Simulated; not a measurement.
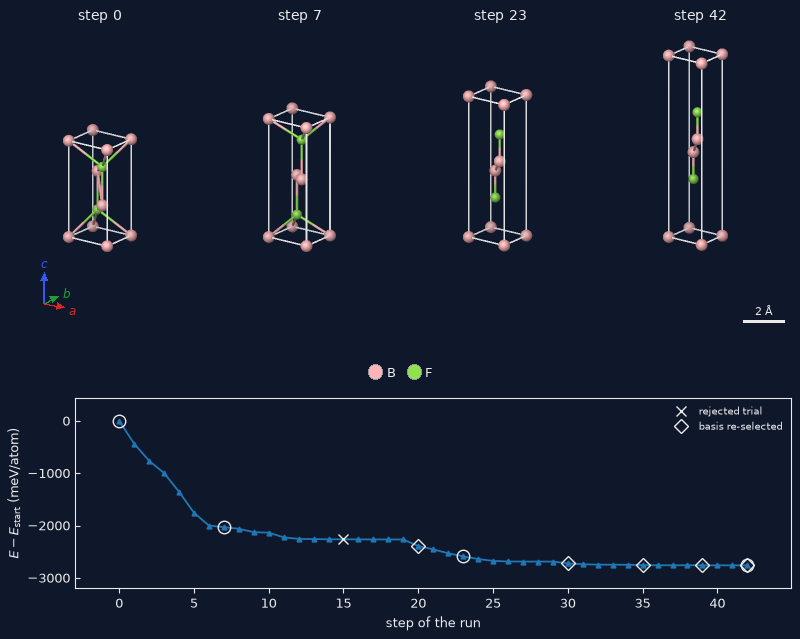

Frames of a relaxation of a crystal of B₃F₂ (built on the A-type sesquioxide_164 type) (coarse preliminary run), marked on the history of the run. The picture is a ball-and-stick view of the cell of the calculation, seen slightly off an axis.

Case: anti-A-type sesquioxide type (P-3m1, No. 164).

Computed with DFT PBE, scalar-relativistic, plane waves, PAW. Set-up: plane-wave cutoff 420 eV; k-point mesh 6 × 6 × 4; occupations gaussian; smearing width 0.1 eV; no spin polarisation; cell and atoms relaxed; force threshold 0.04 eV/Å; at most 70 steps.

Question: What happens along the run?

Answer: The largest moves relative to the cell, 1.78 Å, are those of B atoms. By element the largest moves are B 1.78 Å, F 0.50 Å. The volume changes by +38.2 %, with a = b 3.090 → 2.646 Å (−14.4 %), c 4.807 → 9.060 Å (+88.5 %). Among the contacts that change: B–F 2.138 → 3.122 Å, B–F 1.861 → 2.738 Å, B–F 1.923 → 1.342 Å, B–B 2.264 → 1.789 Å. The space group stays P-3m1 (No. 164). After 36 accepted moves (42 points after the start) the energy has fallen by 2761 meV per atom. The largest force component goes from 3.5 to 0.0028 eV/Å. Pressure: 66.17 GPa at the start and 0.05 GPa at the end. The line search rejected the trial step at point 15 of the run. The SCF was repeated 5 times at an unchanged geometry on a basis and grid sized afresh for the cell, which shifted the energy by 126 meV per atom at most. Cost: 62 s on 1 thread of Arm Neoverse V1 (shared host), peak memory 0.31 GiB. From step 0 to 7: B atoms move most (0.91 Å), volume +18.2 %, energy −2032 meV per atom. From step 7 to 23: F atoms move most (0.69 Å), volume +5.1 %, energy −558 meV per atom. From step 23 to 42: F atoms move most (0.42 Å), volume +11.3 %, energy −171 meV per atom.

```csv
step,"E − E(0), meV/atom","largest force component, eV/Å","pressure, GPa","volume, Å³/atom",note
0,0.00,3.5214,66.17,7.949,
1,-434.19,3.0358,33.14,9.080,
2,-762.21,1.8679,7.09,10.039,
3,-996.18,2.9623,-7.22,10.559,
4,-1353.41,4.3281,-16.63,10.745,
5,-1753.81,3.2644,-17.50,10.715,
6,-1999.76,0.7617,-7.34,9.864,
7,-2031.52,0.7650,-0.70,9.392,
8,-2061.84,0.7474,3.63,9.170,
9,-2125.94,1.4108,7.05,9.161,
10,-2136.23,4.2470,13.57,9.624,
12,-2255.10,0.4503,-2.33,9.781,
13,-2258.89,0.0901,-0.09,9.637,
15,-2255.87,0.8739,-0.12,9.275,rejected
17,-2266.02,0.1532,-0.40,9.352,
18,-2265.99,0.1288,0.32,9.414,
20,-2392.57,0.4642,11.71,9.372,"same geometry, new basis"
22,-2529.66,0.4736,6.40,9.782,
23,-2589.47,0.7982,7.50,9.874,
25,-2675.68,0.5034,2.01,9.806,
27,-2688.35,0.1114,-0.41,9.666,
29,-2688.64,0.0014,0.00,9.628,
30,-2722.82,0.1972,3.46,9.628,"same geometry, new basis"
32,-2747.01,0.0648,1.53,10.122,
34,-2749.28,0.0078,-0.06,10.478,
35,-2756.81,0.0322,0.37,10.478,"same geometry, new basis"
37,-2758.98,0.0945,-0.03,10.792,
39,-2760.56,0.0030,0.16,10.852,"same geometry, new basis"
40,-2760.54,0.0122,0.08,10.916,
42,-2760.76,0.0028,0.05,10.986,"same geometry, new basis"
```
